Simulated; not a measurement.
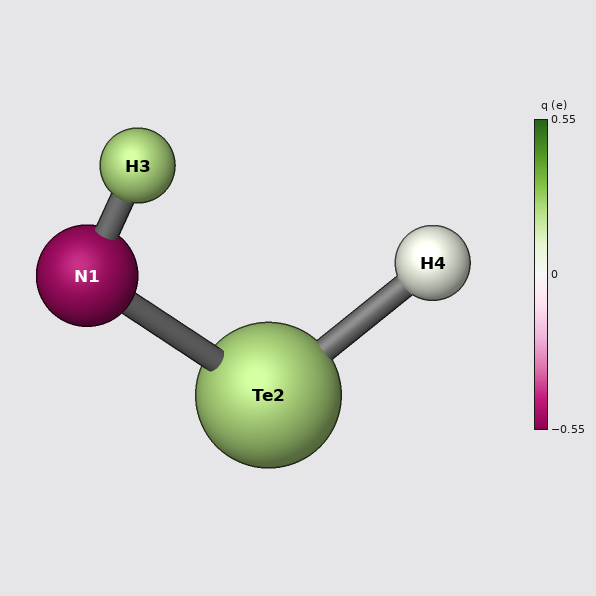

Atoms are coloured by their Mulliken charges. The species is neutral and a spin doublet. Computed geometry: PBE0-D4/def2-TZVP optimisation. No frequency run is at hand to confirm it as a minimum. Level of theory: UKS PBE0-D4/def2-TZVP, core potentials on Te.

List the Mulliken charges.

```json
{"atom": "N1", "value (e)": "−0.50"}
{"atom": "Te2", "value (e)": "0.23"}
{"atom": "H3", "value (e)": "0.23"}
{"atom": "H4", "value (e)": "0.04"}
```

Mulliken values depend strongly on the basis set and can even reverse the polarity of a bond.

Run time: the PBE0-D4/def2-TZVP run behind this (4 atoms in its input) took 18 s on 2 threads of Intel Xeon Platinum 8259CL. The host was shared, and the program was a development build.
